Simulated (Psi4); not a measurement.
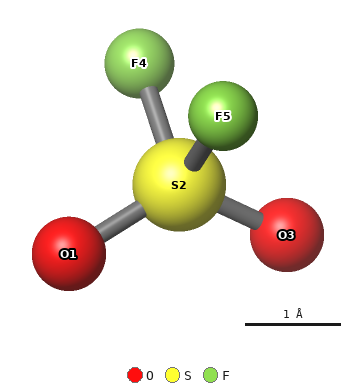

Figure 1. The structure as given in the input (ball-and-stick view, seen at a tilt; atoms are numbered from 1 in the order of the input).

Single-point calculation of SO$_{2}$F$_{2}$

System: SO$_{2}$F$_{2}$, SMILES O=S(=O)(F)F.
Method: CAM-B3LYP/def2-SVP, RKS (Psi4 1.11).

The geometry comes from this level: PBE0-D4/def2-TZVP.

### Input (calc.in)
```
memory 1.6 GB

molecule m {
  0 1
  O     -0.388200    -0.151100     1.421700
  S      0.070900    -0.096900     0.095900
  O      1.129600    -0.862200    -0.418700
  F     -1.140900    -0.267600    -0.837400
  F      0.328600     1.377800    -0.261400
  symmetry c1
}

set basis def2-SVP

e_tot, wfn = energy('cam-b3lyp', return_wfn=True)
print_variables()
```

Run on 1 thread of AMD EPYC (Zen 3), 128 GiB of memory available, shared host.

Run as:
```bash
psi4 -i calc.in -o calc.out -n 1
```

### The program's output
```
Psi4 1.11 release

   => Loading Basis Set <=

    Name: DEF2-SVP
    Role: ORBITAL
    Keyword: BASIS

         ---------------------------------------------------------
                                   SCF
                              RKS Reference
                        1 Threads,   1525 MiB Core
         ---------------------------------------------------------

  ==> Geometry <==

    Molecular point group: c1
    Full point group: C1

    Geometry (in Angstrom), charge = 0, multiplicity = 1:

       Center              X                  Y                   Z               Mass
    ------------   -----------------  -----------------  -----------------  -----------------
         O           -0.375381542551    -0.168619705453     1.439024900076    15.994914619570
         S            0.083718457449    -0.114419705453     0.113224900076    31.972071174400
         O            1.142418457449    -0.879719705453    -0.401375099924    15.994914619570
         F           -1.128081542551    -0.285119705453    -0.820075099924    18.998403162730
         F            0.341418457449     1.360280294547    -0.244075099924    18.998403162730

  Running in c1 symmetry.

  Rotational constants: A =      0.17039  B =      0.16831  C =      0.16802 [cm^-1]
  Rotational constants: A =   5108.04209  B =   5045.89519  C =   5037.14986 [MHz]
  Nuclear repulsion =  291.836081150759412

  Charge       = 0
  Multiplicity = 1
  Electrons    = 50
  Nalpha       = 25
  Nbeta        = 25

  ==> Algorithm <==

  SCF Algorithm Type is DF.
  DIIS enabled.
  MOM disabled.
  Fractional occupation disabled.
  Guess Type is SAD.
  Energy threshold   = 1.00e-06
  Density threshold  = 1.00e-06
  Integral threshold = 1.00e-12

  ==> Primary Basis <==

  Basis Set: DEF2-SVP
    Blend: DEF2-SVP
    Number of shells: 32
    Number of basis functions: 74
    Number of Cartesian functions: 79
    Spherical Harmonics?: true
    Max angular momentum: 2

  ==> DFT Potential <==

   => LibXC <=

    Version 7.1.2

   => Composite Functional: CAM-B3LYP <=

    CAM-B3LYP Hyb-GGA Exchange-Correlation Functional

    Deriv               =              1
    GGA                 =           TRUE
    Meta                =          FALSE

    Exchange Hybrid     =           TRUE
    MP2 Hybrid          =          FALSE

   => Exchange Functionals <=

    0.3500         Becke 88 [omega = 0.3300]
    0.4600   Short-range recipe for B88 functional - erf [omega = 0.3300]

   => Exact (HF) Exchange <=

    0.4600            HF,LR [omega = 0.3300]
    0.1900               HF

   => Correlation Functionals <=

    0.1900   Vosko, Wilk & Nusair (VWN5)
    0.8100   Lee, Yang & Parr

   => LibXC Density Thresholds  <==

    XC_HYB_GGA_XC_CAM_B3LYP:  1.00E-14

   => Molecular Quadrature <=

    Radial Scheme          =       TREUTLER
    Pruning Scheme         =           NONE
    Nuclear Scheme         =       TREUTLER

    Blocking Scheme        =         OCTREE
    BS radius alpha        =              1
    Pruning alpha          =              1
    Radial Points          =             75
    Spherical Points       =            302
    Total Points           =         106920
    Total Blocks           =            870
    Max Points             =            255
    Max Functions          =             72
    Weights Tolerance      =       1.00E-15

   => Loading Basis Set <=

    Name: (DEF2-SVP AUX)
    Role: JKFIT
    Keyword: DF_BASIS_SCF

  ==> Integral Setup <==

  DFHelper Memory: AOs need 0.056 GiB; user supplied 0.924 GiB.
  SCF_SUBTYPE=INCORE selected. In-core MEM_DF algorithm will be used.
  Using in-core AOs.

  ==> MemDFJK: Density-Fitted J/K Matrices <==

    J tasked:                   Yes
    K tasked:                   Yes
    wK tasked:                  Yes
    Omega:                3.300E-01
    Memory [MiB]:               946
    Algorithm:                 Core
    Schwarz Cutoff:           1E-12
    Mask sparsity (%):       0.3652
    Fitting Condition:        1E-10

   => Auxiliary Basis Set <=

  Basis Set: (DEF2-SVP AUX)
    Blend: DEF2-UNIVERSAL-JKFIT
    Number of shells: 138
    Number of basis functions: 436
    Number of Cartesian functions: 527
    Spherical Harmonics?: true
    Max angular momentum: 4

  Cached 100.0% of DFT collocation blocks in 0.193 [GiB].

  Minimum eigenvalue in the overlap matrix is 1.1677067586E-02.
  Reciprocal condition number of the overlap matrix is 3.0620276826E-03.
    Using symmetric orthogonalization.

  ==> Pre-Iterations <==

  SCF Guess: Superposition of Atomic Densities via on-the-fly atomic UHF (no occupation information).

   -------------------------
    Irrep   Nso     Nmo
   -------------------------
     A         74      74
   -------------------------
    Total      74      74
   -------------------------

  ==> Iterations <==

                           Total Energy        Delta E     RMS |[F,P]|

   @DF-RKS iter SAD:  -748.24813998896320   -7.48248e+02   0.00000e+00
   @DF-RKS iter   1:  -747.42185322927719    8.26287e-01   1.28051e-02 DIIS/ADIIS
   @DF-RKS iter   2:  -747.09284567741713    3.29008e-01   1.84891e-02 DIIS/ADIIS
   @DF-RKS iter   3:  -747.75008226742113   -6.57237e-01   1.54770e-03 DIIS/ADIIS
   @DF-RKS iter   4:  -747.75340780008560   -3.32553e-03   6.50876e-04 DIIS/ADIIS
   @DF-RKS iter   5:  -747.75413052639942   -7.22726e-04   5.61956e-05 DIIS
   @DF-RKS iter   6:  -747.75413772673608   -7.20034e-06   1.51285e-05 DIIS
   @DF-RKS iter   7:  -747.75413826400256   -5.37266e-07   1.61321e-06 DIIS
   @DF-RKS iter   8:  -747.75413827923148   -1.52289e-08   3.93040e-07 DIIS
  Energy and wave function converged.

  ==> Post-Iterations <==

   Electrons on quadrature grid:
      Ntotal   =   49.9999187209 ; deviation = -8.128e-05

    Orbital Energies [Eh]
    ---------------------

    Doubly Occupied:

       1A    -89.274636     2A    -24.855672     3A    -24.855520
       4A    -19.267637     5A    -19.267630     6A     -8.332510
       7A     -6.303474     8A     -6.302503     9A     -6.299183
      10A     -1.441652    11A     -1.357138    12A     -1.238506
      13A     -1.171266    14A     -0.806469    15A     -0.729389
      16A     -0.658292    17A     -0.649999    18A     -0.599801
      19A     -0.597979    20A     -0.570659    21A     -0.544951
      22A     -0.504196    23A     -0.493461    24A     -0.450038
      25A     -0.434180

    Virtual:

      26A      0.069101    27A      0.088903    28A      0.136164
      29A      0.227919    30A      0.337229    31A      0.610898
      32A      0.619007    33A      0.642478    34A      0.654135
      35A      0.657487    36A      0.861652    37A      0.867989
      38A      0.869221    39A      0.956504    40A      0.990889
      41A      1.036011    42A      1.079319    43A      1.119199
      44A      1.150129    45A      1.200103    46A      1.224834
      47A      1.246248    48A      1.300380    49A      1.375535
      50A      1.386259    51A      1.387196    52A      1.556937
      53A      1.666943    54A      1.939763    55A      2.625371
      56A      2.627228    57A      2.637344    58A      2.646580
      59A      2.682239    60A      2.773237    61A      2.778847
      62A      2.983417    63A      3.040835    64A      3.045331
      65A      3.048007    66A      3.069628    67A      3.087508
      68A      3.236157    69A      3.239120    70A      3.280943
      71A      3.300887    72A      3.477284    73A      3.593747
      74A      3.629266

    Final Occupation by Irrep:
              A
    DOCC [    25 ]
    NA   [    25 ]
    NB   [    25 ]

  @DF-RKS Final Energy:  -747.75413827923148

   => Energetics <=

    Nuclear Repulsion Energy =            291.8360811507594121
    One-Electron Energy =               -1611.9932777360802447
    Two-Electron Energy =                 620.5092202655162055
    DFT Exchange-Correlation Energy =     -48.1061619594268493
    Empirical Dispersion Energy =           0.0000000000000000
    VV10 Nonlocal Energy =                  0.0000000000000000
    Total Energy =                       -747.7541382792314835

Computation Completed

Properties will be evaluated at   0.000000,   0.000000,   0.000000 [a0]

Properties computed using the SCF density matrix

 Multipole Moments:

 ------------------------------------------------------------------------------------
     Multipole            Electronic (a.u.)      Nuclear  (a.u.)        Total (a.u.)
 ------------------------------------------------------------------------------------

 L = 1.  Multiply by 2.5417464519 to convert [e a0] to [Debye]
 Dipole X            :         -0.9407805            0.7479968           -0.1927837
 Dipole Y            :          1.2857501           -1.0223140            0.2634361
 Dipole Z            :         -1.2728531            1.0118444           -0.2610087
 Magnitude           :                                                    0.4179589

 ------------------------------------------------------------------------------------

	total time  =          5 seconds =       0.08 minutes

  Variable Map:
  ----------------------------------------------------------------------------
  "CURRENT ENERGY"              =>    -747.754138279231
  "CURRENT REFERENCE ENERGY"    =>    -747.754138279231
  "DD SOLVATION ENERGY"         =>       0.000000000000
  "DFT FUNCTIONAL TOTAL ENERGY" =>    -747.754138279231
  "DFT TOTAL ENERGY"            =>    -747.754138279231
  "DFT VV10 ENERGY"             =>       0.000000000000
  "DFT XC ENERGY"               =>     -48.106161959427
  "GRID ELECTRONS ALPHA"        =>      24.999959360447
  "GRID ELECTRONS BETA"         =>      24.999959360447
  "GRID ELECTRONS TOTAL"        =>      49.999918720894
  "NUCLEAR REPULSION ENERGY"    =>     291.836081150759
  "ONE-ELECTRON ENERGY"         =>   -1611.993277736080
  "PCM POLARIZATION ENERGY"     =>       0.000000000000
  "PE ENERGY"                   =>       0.000000000000
  "SCF ITERATION ENERGY"        =>    -747.754138279231
  "SCF ITERATIONS"              =>       8.000000000000
  "SCF TOTAL ENERGY"            =>    -747.754138279231
  "TWO-ELECTRON ENERGY"         =>     620.509220265516
  "XC GRID RADIAL POINTS"       =>      75.000000000000
  "XC GRID SPHERICAL POINTS"    =>     302.000000000000
  "XC GRID TOTAL POINTS"        =>  106920.000000000000

  Array Variable Map:
  ----------------------------------------------------------------------------
  "CURRENT DIPOLE"              =>      -0.192783673837 ... -0.261008731246 1 by 3
  "SCF DIPOLE"                  =>      -0.192783673837 ... -0.261008731246 1 by 3
  "SCF TOTAL ENERGIES"          =>    -748.248139988963 ... -747.754138279231 1 by 9

    Psi4 run time: 0:00:04.96
```

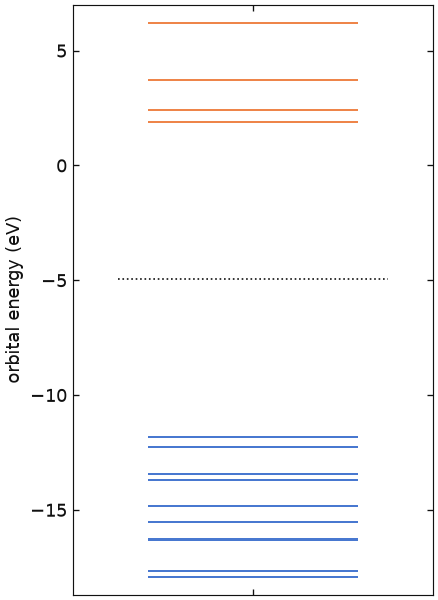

Figure 2. Orbital energies near the frontier; the dotted line parts filled from empty levels, and levels within 0.02 eV of each other stand side by side. Highest filled −11.81 eV, lowest empty 1.88 eV, 13.69 eV apart.

### Results in brief

- outcome: converged
- total energy: −747.754138 hartree
- basis functions: 74
- HOMO: −11.81 eV
- LUMO: 1.88 eV
- dipole moment: 1.06 D
- wall time: 6.6 s
- peak memory: 0.46 GiB
